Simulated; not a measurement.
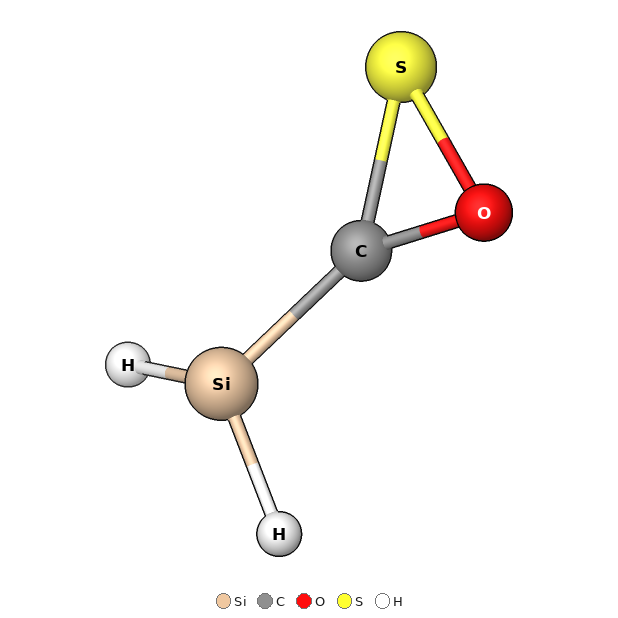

A ball-and-stick model of a molecule.

Description:

It has 6 atoms: 1 carbon, 2 hydrogen, 1 oxygen, 1 sulfur and 1 silicon (CH2OSSi). As SMILES it reads `[SiH2]=C1OS1`. Independent rings (smallest set): 1 of 3 members. Among its groups: Si–H bond. The point group is C1. Coordination, clear cases only: 1 Si trigonal pyramidal.

The parts below concern this one geometry. Atoms keep their numbers from picture to picture. The geometry was computed by an optimisation with PBE0-D4/def2-TZVP. No frequency run is at hand to confirm it as a minimum.

## Geometry

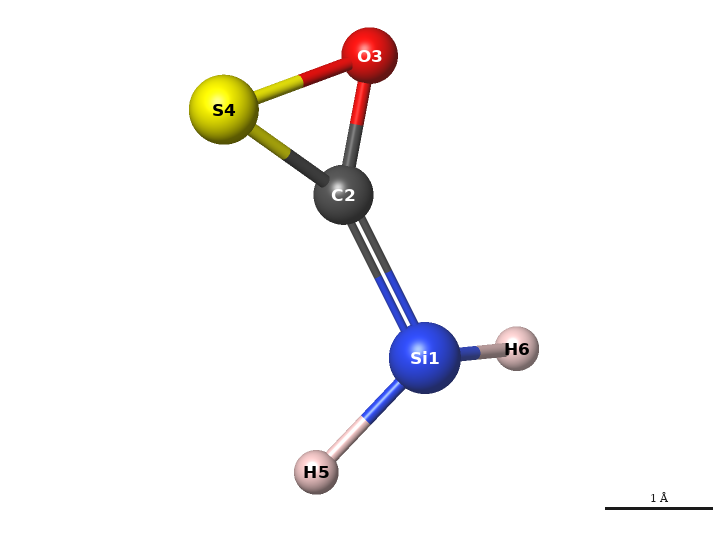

No frequency run is at hand to confirm it as a minimum.

Give the bond lengths.

| bond | length (Å) | order |
| --- | --- | --- |
| Si1–C2 | 1.752 | double |
| Si1–H5 | 1.478 | single |
| Si1–H6 | 1.480 | single |
| C2–O3 | 1.329 | single |
| C2–S4 | 1.725 | single |
| O3–S4 | 1.763 | single |

## Electronic properties

No frequency run is at hand to confirm it as a minimum. Method: RKS PBE0-D4/def2-TZVPP.

Computed properties:

- HOMO energy (Kohn–Sham orbital): −6.34 eV
- LUMO energy (Kohn–Sham orbital): −2.46 eV
- HOMO–LUMO gap: 3.88 eV

## Dipole moment

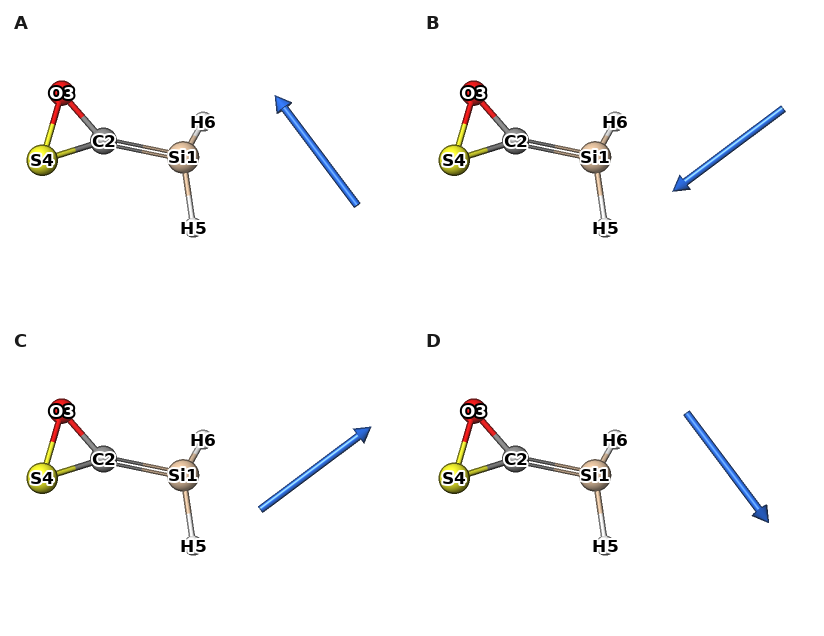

The same molecule four times, each with an arrow. No frequency run is at hand to confirm it as a minimum. Properties computed with RKS PBE0-D4/def2-TZVP.

Question: Which arrow points along the dipole moment, from the negative to the positive end?

Answer: D. The dipole moment is 1.04 D; it points from the side of O3 to the side of H5 (the outermost atoms at the two ends).

## Charges

The questions are on Mulliken charges. No frequency run is at hand to confirm it as a minimum. Method: RKS PBE0-D4/def2-TZVP.

Give the Mulliken charges atom by atom.

```json
{"atom": "Si1", "value (e)": "0.00"}
{"atom": "C2", "value (e)": "0.08"}
{"atom": "O3", "value (e)": "−0.19"}
{"atom": "S4", "value (e)": "0.08"}
{"atom": "H5", "value (e)": "0.02"}
{"atom": "H6", "value (e)": "0.02"}
```

Mulliken values depend strongly on the basis set and can even reverse the polarity of a bond.

Wall times with 6 atoms in the input: PBE0-D4/def2-TZVPP, 2.2 s; PBE0-D4/def2-TZVP relaxation, 27 s. They ran on 2 threads of Arm Neoverse V2. Launch command: `dft run in.yaml --threads 2 --pin off --events-out ev --progress --plain --max-ram 4352MiB`. This isn't a like-for-like benchmark. The hosts were shared, so the times are rough. The program was a development build.
